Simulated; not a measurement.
```sh
dft run in.yaml --threads 2 --pin off --events-out ev --progress --plain --max-ram 4352MiB
```

```yaml
crystal:
  periodic: [false, false, false]
  atoms:
    - {symbol: B, position_ang: [0.842951, -0.329576, 0.273276]}
    - {symbol: Ge, position_ang: [-0.780311, 0.094756, -0.829020]}
    - {symbol: F, position_ang: [0.988087, -1.518645, 0.870986]}
    - {symbol: H, position_ang: [-2.157620, -0.546444, -0.564326]}
    - {symbol: H, position_ang: [-0.994057, 1.580164, -1.175719]}
    - {symbol: H, position_ang: [-0.257888, 0.375825, 0.818793]}
    - {symbol: H, position_ang: [1.758038, 0.434249, 0.185446]}
basis:
  gaussian: {orbitals: def2-TZVPP}
hamiltonian: {xc: pbe0, dispersion: d4}
output: {orbitals: {seedname: orbitals}}
```

What structure does this define?

Formula BFGeH₄. This geometry has C1 symmetry.

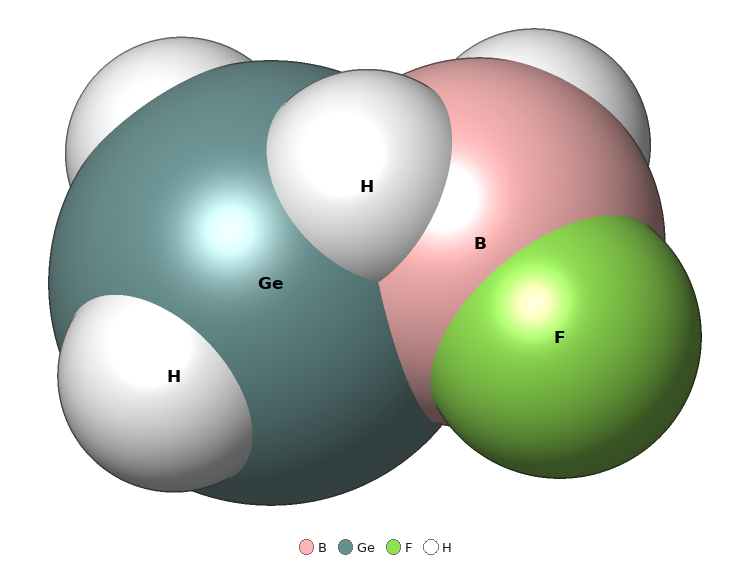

Time and hardware: the PBE0-D4/def2-TZVPP run behind this (7 atoms in its input) needed 1.9 s (wall time) on 2 threads of Arm Neoverse V2. The host was shared, and the program was a development build.
